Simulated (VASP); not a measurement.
Run report: C₂H₉NSi, geometry relaxation (part 4 of 4)

The same run, continued: C₂H₉NSi (13 atoms in the cell); Kohn-Sham DFT of a periodic cell, PBE with D3(BJ), VASP PAW PBE potentials, recommended, no spin polarisation (VASP 6.6.1); cutoff 400 eV, 1×1×1 k-mesh, Gaussian smearing of 0.01 eV. 

Geometry of the input (Å; fractional positions):
```
14.9492  0.0000  0.0000
0.0000  15.4492  0.0000
0.0000  0.0000  15.9492
Si 0.5511  0.4544  0.5786
N  0.5090  0.5016  0.4893
C  0.5119  0.5939  0.4770
C  0.4381  0.4615  0.4420
H  0.6362  0.4983  0.5939
H  0.4950  0.4618  0.6543
H  0.5615  0.3628  0.5577
H  0.5685  0.6211  0.5107
H  0.4507  0.6257  0.4993
H  0.5194  0.6085  0.4102
H  0.4408  0.3916  0.4500
H  0.4459  0.4766  0.3753
H  0.3719  0.4842  0.4619
```

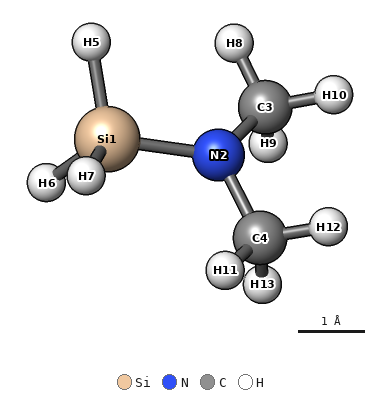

*The geometry at step 8 of the log (ball-and-stick view of the molecule without its box, seen at a tilt; atoms are numbered from 1 in the order of the input).*

Trajectory as extended XYZ (Å, eV, eV/Å), 16 frames, from step=0 to step=15
```
13
Lattice="14.9492 0.0000 0.0000 0.0000 15.4492 0.0000 0.0000 0.0000 15.9492" Properties=species:S:1:pos:R:3:forces:R:3 step=0 energy=-64.40455
Si    8.2388    7.0204    9.2276   -0.1490   0.2108  -0.4660
N     7.6087    7.7494    7.8037    0.0897  -0.0314  -0.0614
C     7.6520    9.1757    7.6077    0.0204  -0.0809   0.1064
C     6.5499    7.1293    7.0491    0.0491  -0.0189   0.1258
H     9.5110    7.6988    9.4715    0.5233   0.1777   0.2383
H     7.4001    7.1345   10.4354   -0.2652   0.0155   0.4569
H     8.3943    5.6052    8.8945    0.1127  -0.5933   0.0270
H     8.4987    9.5954    8.1448    0.3196   0.2670   0.1589
H     6.7369    9.6668    7.9629   -0.2853   0.2651   0.0841
H     7.7642    9.4009    6.5426    0.0525   0.1494  -0.3131
H     6.5903    6.0507    7.1766   -0.0606  -0.4428  -0.0349
H     6.6652    7.3628    5.9862   -0.0196   0.0142  -0.3506
H     5.5595    7.4800    7.3672   -0.3878   0.0676   0.0288
13
Lattice="14.9492 0.0000 0.0000 0.0000 15.4492 0.0000 0.0000 0.0000 15.9492" Properties=species:S:1:pos:R:3:forces:R:3 step=1 energy=-64.44101
Si    8.2388    7.0204    9.2276    0.1318  -0.0445  -0.0914
N     7.6131    7.7479    7.8007    0.0488  -0.0381   0.0425
C     7.6530    9.1718    7.6128    0.1030   0.6364  -0.1581
C     6.5523    7.1284    7.0552   -0.3995  -0.3219  -0.4237
H     9.5362    7.7073    9.4830    0.0674  -0.0516   0.1338
H     7.3873    7.1353   10.4575   -0.0241  -0.0080   0.0757
H     8.3998    5.5765    8.8958    0.0495  -0.0832   0.1260
H     8.5142    9.6082    8.1524   -0.1599  -0.0182  -0.1098
H     6.7232    9.6796    7.9669    0.1859  -0.0433  -0.0664
H     7.7667    9.4081    6.5275   -0.0192  -0.0014   0.3165
H     6.5873    6.0293    7.1749   -0.0544   0.1818  -0.0564
H     6.6643    7.3634    5.9693   -0.0781  -0.1118   0.2907
H     5.5408    7.4833    7.3686    0.1487  -0.0963  -0.0796
13
Lattice="14.9492 0.0000 0.0000 0.0000 15.4492 0.0000 0.0000 0.0000 15.9492" Properties=species:S:1:pos:R:3:forces:R:3 step=2 energy=-64.44318
Si    8.2388    7.0204    9.2276    0.0795   0.0034  -0.1622
N     7.6122    7.7482    7.8013    0.0568  -0.0368   0.0225
C     7.6528    9.1726    7.6118    0.0874   0.5004  -0.1085
C     6.5518    7.1286    7.0540   -0.3141  -0.2643  -0.3201
H     9.5313    7.7057    9.4808    0.1517  -0.0094   0.1536
H     7.3898    7.1351   10.4532   -0.0687  -0.0038   0.1466
H     8.3987    5.5821    8.8955    0.0614  -0.1777   0.1082
H     8.5112    9.6057    8.1509   -0.0704   0.0360  -0.0603
H     6.7258    9.6771    7.9662    0.0983   0.0150  -0.0389
H     7.7662    9.4067    6.5305   -0.0059   0.0270   0.2004
H     6.5879    6.0335    7.1752   -0.0562   0.0651  -0.0533
H     6.6645    7.3633    5.9726   -0.0678  -0.0889   0.1722
H     5.5445    7.4827    7.3684    0.0482  -0.0660  -0.0603
13
Lattice="14.9492 0.0000 0.0000 0.0000 15.4492 0.0000 0.0000 0.0000 15.9492" Properties=species:S:1:pos:R:3:forces:R:3 step=3 energy=-64.44948
Si    8.2388    7.0204    9.2276    0.1960  -0.1200   0.0566
N     7.6165    7.7459    7.8012   -0.3115   0.2663  -0.3613
C     7.6573    9.1943    7.6087   -0.1512  -0.4129   0.1344
C     6.5382    7.1160    7.0415    0.1987   0.2663   0.3248
H     9.5479    7.7085    9.4922   -0.1098  -0.1348   0.0883
H     7.3818    7.1352   10.4683    0.0818  -0.0240  -0.0707
H     8.4036    5.5631    8.9010    0.0215   0.1142   0.1577
H     8.5137    9.6123    8.1510    0.0389   0.1311  -0.0027
H     6.7252    9.6826    7.9659    0.1144   0.0633  -0.0336
H     7.7669    9.4107    6.5341    0.0377   0.1285  -0.0440
H     6.5842    6.0285    7.1721   -0.0794  -0.0966  -0.0632
H     6.6610    7.3594    5.9742   -0.0685  -0.0718  -0.1030
H     5.5397    7.4808    7.3661    0.0313  -0.1095  -0.0832
13
Lattice="14.9492 0.0000 0.0000 0.0000 15.4492 0.0000 0.0000 0.0000 15.9492" Properties=species:S:1:pos:R:3:forces:R:3 step=4 energy=-64.45410
Si    8.2388    7.0204    9.2276    0.1503  -0.0714  -0.0299
N     7.6148    7.7468    7.8013   -0.1718   0.1511  -0.2148
C     7.6555    9.1856    7.6100   -0.0567  -0.0624   0.0366
C     6.5436    7.1210    7.0465    0.0050   0.0619   0.0723
H     9.5413    7.7074    9.4877   -0.0079  -0.0864   0.1142
H     7.3850    7.1352   10.4623    0.0234  -0.0162   0.0139
H     8.4017    5.5707    8.8988    0.0372   0.0006   0.1390
H     8.5127    9.6097    8.1510   -0.0050   0.0935  -0.0260
H     6.7255    9.6804    7.9660    0.1078   0.0444  -0.0356
H     7.7667    9.4091    6.5326    0.0202   0.0886   0.0555
H     6.5857    6.0305    7.1734   -0.0706  -0.0318  -0.0596
H     6.6624    7.3610    5.9736   -0.0692  -0.0797   0.0084
H     5.5416    7.4816    7.3670    0.0375  -0.0922  -0.0740
13
Lattice="14.9492 0.0000 0.0000 0.0000 15.4492 0.0000 0.0000 0.0000 15.9492" Properties=species:S:1:pos:R:3:forces:R:3 step=5 energy=-64.45845
Si    8.2388    7.0204    9.2276    0.0696   0.0102  -0.1704
N     7.6086    7.7526    7.7921    0.1072  -0.1235   0.2394
C     7.6543    9.1889    7.6107    0.0400  -0.0323  -0.0370
C     6.5401    7.1202    7.0461    0.0592  -0.0050  -0.0304
H     9.5454    7.7044    9.4957   -0.0705  -0.1012   0.0755
H     7.3838    7.1345   10.4670    0.0540  -0.0132  -0.0560
H     8.4046    5.5655    8.9063    0.0209   0.0725   0.1241
H     8.5132    9.6154    8.1499   -0.0336   0.0331  -0.0258
H     6.7299    9.6838    7.9644   -0.0278   0.1186   0.0209
H     7.7677    9.4140    6.5360    0.0191   0.1238  -0.0190
H     6.5817    6.0277    7.1700   -0.0399   0.0233  -0.0291
H     6.6585    7.3565    5.9744   -0.0824  -0.0655  -0.0698
H     5.5419    7.4771    7.3632   -0.1158  -0.0408  -0.0223
13
Lattice="14.9492 0.0000 0.0000 0.0000 15.4492 0.0000 0.0000 0.0000 15.9492" Properties=species:S:1:pos:R:3:forces:R:3 step=6 energy=-64.45850
Si    8.2388    7.0204    9.2276    0.0773   0.0025  -0.1571
N     7.6092    7.7520    7.7930    0.0797  -0.0965   0.1950
C     7.6544    9.1886    7.6106    0.0302  -0.0353  -0.0297
C     6.5405    7.1203    7.0462    0.0537   0.0018  -0.0201
H     9.5450    7.7047    9.4949   -0.0643  -0.0998   0.0794
H     7.3839    7.1346   10.4665    0.0510  -0.0135  -0.0491
H     8.4043    5.5660    8.9055    0.0225   0.0654   0.1256
H     8.5131    9.6149    8.1500   -0.0308   0.0391  -0.0259
H     6.7295    9.6835    7.9646   -0.0141   0.1111   0.0152
H     7.7676    9.4135    6.5357    0.0192   0.1203  -0.0116
H     6.5821    6.0280    7.1703   -0.0430   0.0179  -0.0322
H     6.6589    7.3570    5.9743   -0.0811  -0.0669  -0.0619
H     5.5418    7.4776    7.3636   -0.1003  -0.0459  -0.0275
13
Lattice="14.9492 0.0000 0.0000 0.0000 15.4492 0.0000 0.0000 0.0000 15.9492" Properties=species:S:1:pos:R:3:forces:R:3 step=7 energy=-64.46390
Si    8.2388    7.0204    9.2276    0.0717  -0.0124  -0.0916
N     7.6082    7.7522    7.7945    0.0450  -0.0536   0.1070
C     7.6548    9.1894    7.6099    0.0156   0.0229   0.0247
C     6.5402    7.1198    7.0451   -0.0139  -0.0326   0.0084
H     9.5453    7.6987    9.5035   -0.0548  -0.0780   0.0582
H     7.3852    7.1336   10.4678    0.0426  -0.0064  -0.0584
H     8.4072    5.5651    8.9156    0.0157   0.0560   0.0958
H     8.5122    9.6204    8.1482   -0.0236   0.0020  -0.0143
H     6.7319    9.6902    7.9641   -0.0073   0.0667   0.0112
H     7.7691    9.4216    6.5375    0.0178   0.0729  -0.0449
H     6.5776    6.0268    7.1667   -0.0120   0.0230  -0.0082
H     6.6529    7.3513    5.9724   -0.0373  -0.0305  -0.0727
H     5.5380    7.4727    7.3599   -0.0594  -0.0300  -0.0152
13
Lattice="14.9492 0.0000 0.0000 0.0000 15.4492 0.0000 0.0000 0.0000 15.9492" Properties=species:S:1:pos:R:3:forces:R:3 step=8 energy=-64.46704
Si    8.2388    7.0204    9.2276    0.0651  -0.0365   0.0093
N     7.6066    7.7523    7.7969   -0.0078   0.0120  -0.0278
C     7.6554    9.1907    7.6088   -0.0068   0.1142   0.1067
C     6.5398    7.1191    7.0435   -0.1188  -0.0858   0.0501
H     9.5457    7.6895    9.5168   -0.0413  -0.0452   0.0259
H     7.3870    7.1321   10.4697    0.0295   0.0047  -0.0727
H     8.4116    5.5637    8.9311    0.0050   0.0429   0.0505
H     8.5108    9.6288    8.1455   -0.0129  -0.0552   0.0035
H     6.7357    9.7006    7.9633    0.0034  -0.0022   0.0050
H     7.7714    9.4341    6.5403    0.0156   0.0004  -0.0947
H     6.5707    6.0251    7.1612    0.0355   0.0315   0.0287
H     6.6439    7.3425    5.9694    0.0291   0.0247  -0.0883
H     5.5322    7.4652    7.3543    0.0043  -0.0054   0.0038
13
Lattice="14.9492 0.0000 0.0000 0.0000 15.4492 0.0000 0.0000 0.0000 15.9492" Properties=species:S:1:pos:R:3:forces:R:3 step=9 energy=-64.46623
Si    8.2388    7.0204    9.2276    0.0351  -0.0140  -0.0155
N     7.6055    7.7530    7.7965   -0.0739   0.0488  -0.0290
C     7.6553    9.1972    7.6139   -0.0600  -0.1222  -0.3162
C     6.5334    7.1143    7.0454    0.1351   0.2192  -0.2186
H     9.5438    7.6830    9.5241    0.0055  -0.0080   0.0160
H     7.3894    7.1316   10.4668   -0.0118   0.0137  -0.0249
H     8.4139    5.5653    8.9408    0.0052  -0.0073   0.0164
H     8.5095    9.6297    8.1444    0.1211   0.0123   0.1088
H     6.7376    9.7052    7.9633   -0.0776   0.0417   0.0546
H     7.7732    9.4398    6.5366   -0.0143  -0.0412   0.1462
H     6.5695    6.0259    7.1602    0.0359  -0.1366   0.0651
H     6.6413    7.3398    5.9634   -0.0072  -0.0276   0.1476
H     5.5297    7.4616    7.3519   -0.0932   0.0213   0.0496
13
Lattice="14.9492 0.0000 0.0000 0.0000 15.4492 0.0000 0.0000 0.0000 15.9492" Properties=species:S:1:pos:R:3:forces:R:3 step=10 energy=-64.46803
Si    8.2388    7.0204    9.2276    0.0523  -0.0269  -0.0011
N     7.6061    7.7526    7.7967   -0.0362   0.0279  -0.0285
C     7.6553    9.1935    7.6110   -0.0291   0.0138  -0.0746
C     6.5371    7.1170    7.0443   -0.0104   0.0442  -0.0656
H     9.5449    7.6868    9.5199   -0.0214  -0.0293   0.0216
H     7.3881    7.1319   10.4684    0.0120   0.0085  -0.0524
H     8.4126    5.5644    8.9353    0.0051   0.0215   0.0359
H     8.5103    9.6292    8.1451    0.0435  -0.0266   0.0481
H     6.7365    9.7026    7.9633   -0.0308   0.0163   0.0261
H     7.7721    9.4365    6.5387    0.0028  -0.0178   0.0094
H     6.5702    6.0254    7.1607    0.0355  -0.0395   0.0443
H     6.6428    7.3413    5.9669    0.0136   0.0021   0.0136
H     5.5311    7.4637    7.3533   -0.0369   0.0058   0.0233
13
Lattice="14.9492 0.0000 0.0000 0.0000 15.4492 0.0000 0.0000 0.0000 15.9492" Properties=species:S:1:pos:R:3:forces:R:3 step=11 energy=-64.46891
Si    8.2388    7.0204    9.2276    0.0124   0.0157  -0.0781
N     7.6041    7.7542    7.7952   -0.0277   0.0153  -0.0047
C     7.6540    9.1965    7.6094    0.0324  -0.0330   0.0101
C     6.5343    7.1173    7.0420    0.0436  -0.0143   0.0146
H     9.5432    7.6830    9.5236    0.0135  -0.0031   0.0171
H     7.3895    7.1321   10.4649   -0.0231   0.0144  -0.0058
H     8.4137    5.5660    8.9405    0.0057  -0.0163   0.0136
H     8.5118    9.6283    8.1469   -0.0176  -0.0378   0.0027
H     6.7358    9.7050    7.9645   -0.0227   0.0222   0.0112
H     7.7730    9.4378    6.5378   -0.0023   0.0001  -0.0046
H     6.5714    6.0239    7.1624    0.0193   0.0308   0.0216
H     6.6424    7.3405    5.9653   -0.0004   0.0031  -0.0035
H     5.5285    7.4626    7.3535   -0.0332   0.0028   0.0058
13
Lattice="14.9492 0.0000 0.0000 0.0000 15.4492 0.0000 0.0000 0.0000 15.9492" Properties=species:S:1:pos:R:3:forces:R:3 step=12 energy=-64.46891
Si    8.2388    7.0204    9.2276    0.0110   0.0171  -0.0807
N     7.6040    7.7542    7.7952   -0.0274   0.0149  -0.0040
C     7.6539    9.1966    7.6094    0.0345  -0.0345   0.0131
C     6.5342    7.1173    7.0419    0.0455  -0.0163   0.0173
H     9.5431    7.6829    9.5237    0.0147  -0.0022   0.0170
H     7.3896    7.1321   10.4648   -0.0243   0.0146  -0.0042
H     8.4137    5.5660    8.9406    0.0058  -0.0176   0.0129
H     8.5119    9.6283    8.1470   -0.0196  -0.0381   0.0011
H     6.7357    9.7051    7.9645   -0.0224   0.0224   0.0107
H     7.7730    9.4378    6.5378   -0.0025   0.0008  -0.0051
H     6.5714    6.0239    7.1625    0.0187   0.0332   0.0208
H     6.6424    7.3404    5.9653   -0.0009   0.0031  -0.0041
H     5.5284    7.4626    7.3535   -0.0331   0.0027   0.0052
13
Lattice="14.9492 0.0000 0.0000 0.0000 15.4492 0.0000 0.0000 0.0000 15.9492" Properties=species:S:1:pos:R:3:forces:R:3 step=13 energy=-64.46896
Si    8.2388    7.0204    9.2276   -0.0038   0.0336  -0.1123
N     7.6019    7.7555    7.7944    0.0457  -0.0415   0.0656
C     7.6550    9.1961    7.6094   -0.0933   0.0245  -0.0012
C     6.5352    7.1167    7.0418   -0.0751   0.0629   0.0097
H     9.5432    7.6813    9.5259    0.0166   0.0036   0.0109
H     7.3890    7.1329   10.4633   -0.0319   0.0158   0.0063
H     8.4144    5.5658    8.9432    0.0036  -0.0192   0.0047
H     8.5115    9.6262    8.1477    0.0143  -0.0210   0.0158
H     6.7344    9.7071    7.9655    0.0549  -0.0148  -0.0207
H     7.7732    9.4384    6.5372    0.0005  -0.0003   0.0146
H     6.5728    6.0248    7.1641    0.0217  -0.0084   0.0195
H     6.6423    7.3402    5.9645   -0.0022  -0.0064   0.0123
H     5.5259    7.4623    7.3538    0.0489  -0.0288  -0.0252
13
Lattice="14.9492 0.0000 0.0000 0.0000 15.4492 0.0000 0.0000 0.0000 15.9492" Properties=species:S:1:pos:R:3:forces:R:3 step=14 energy=-64.46909
Si    8.2388    7.0204    9.2276    0.0028   0.0261  -0.0980
N     7.6029    7.7549    7.7948    0.0120  -0.0155   0.0336
C     7.6545    9.1964    7.6094   -0.0344  -0.0027   0.0055
C     6.5347    7.1170    7.0418   -0.0195   0.0263   0.0134
H     9.5431    7.6820    9.5249    0.0157   0.0009   0.0138
H     7.3892    7.1325   10.4640   -0.0284   0.0152   0.0014
H     8.4141    5.5659    8.9420    0.0046  -0.0185   0.0085
H     8.5117    9.6271    8.1474   -0.0014  -0.0290   0.0090
H     6.7350    9.7062    7.9650    0.0194   0.0023  -0.0063
H     7.7731    9.4381    6.5375   -0.0008   0.0002   0.0055
H     6.5721    6.0244    7.1634    0.0203   0.0109   0.0201
H     6.6423    7.3403    5.9648   -0.0016  -0.0020   0.0047
H     5.5271    7.4624    7.3537    0.0112  -0.0143  -0.0112
13
Lattice="14.9492 0.0000 0.0000 0.0000 15.4492 0.0000 0.0000 0.0000 15.9492" Properties=species:S:1:pos:R:3:forces:R:3 step=15 energy=-64.46937
Si    8.2388    7.0204    9.2276    0.0083   0.0169  -0.0755
N     7.6023    7.7550    7.7958   -0.0042   0.0008   0.0078
C     7.6536    9.1960    7.6096   -0.0075   0.0096   0.0034
C     6.5344    7.1178    7.0424   -0.0129  -0.0006   0.0009
H     9.5438    7.6813    9.5267    0.0061  -0.0010   0.0082
H     7.3877    7.1336   10.4632   -0.0232   0.0131  -0.0007
H     8.4146    5.5650    8.9438    0.0017  -0.0077   0.0065
H     8.5114    9.6248    8.1482   -0.0020  -0.0165   0.0062
H     6.7351    9.7073    7.9653    0.0149  -0.0025  -0.0048
H     7.7732    9.4384    6.5374   -0.0032  -0.0075   0.0207
H     6.5737    6.0254    7.1651    0.0108   0.0065   0.0126
H     6.6422    7.3401    5.9646   -0.0001  -0.0025   0.0217
H     5.5262    7.4617    7.3534    0.0114  -0.0087  -0.0069
```

Results in brief

| quantity | value |
| --- | --- |
| outcome | converged |
| electrons treated | 26 |
| free energy | −64.4694 eV |
| dispersion energy | −0.2607 eV |
| Fermi energy | −4.881 eV |
| gap on the k-point mesh | 4.38 eV |
| final volume | 3683.52 Å³ |
| largest force (length of the vector) at the end, held atoms and coordinates included | 0.078 eV/Å |
| wall time | 42 min |
| peak memory | 1.7 GiB |

Hardware used: one MPI rank of Intel Xeon Platinum 8488C (Sapphire Rapids). The host was shared with other jobs.
